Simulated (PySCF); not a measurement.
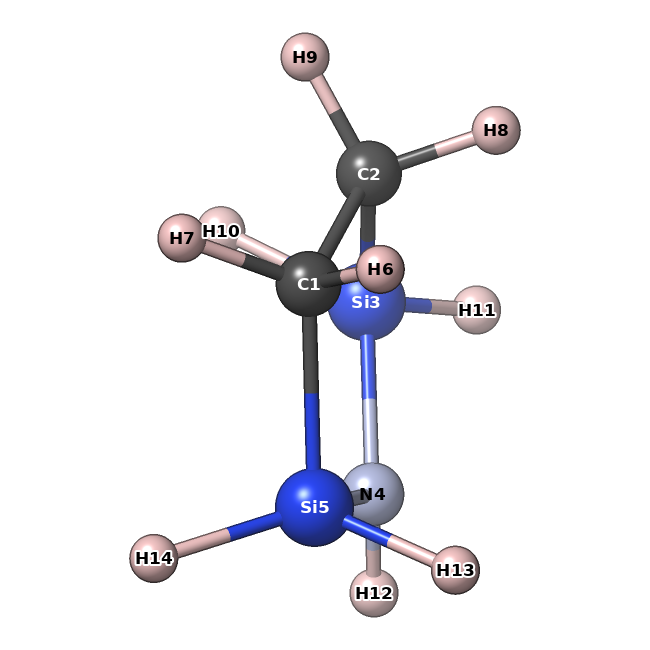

N4 lies behind Si5. The molecule seen a little off the Si5–N4 bond, Si5 in front. Atoms fade into the background with distance from the viewer. Geometry: a distorted geometry made from a computed GFN2-xTB structure, not a minimum.

Question: What is the torsion angle C1–Si5–N4–Si3? The sign is positive where the front bond must turn clockwise to cover the back bond.

Answer: −10°, synperiplanar (eclipsed).

The PBE0/pcSseg-1 NMR shielding run behind this (14 atoms in its input) took 15 s on one thread (processor not recorded).
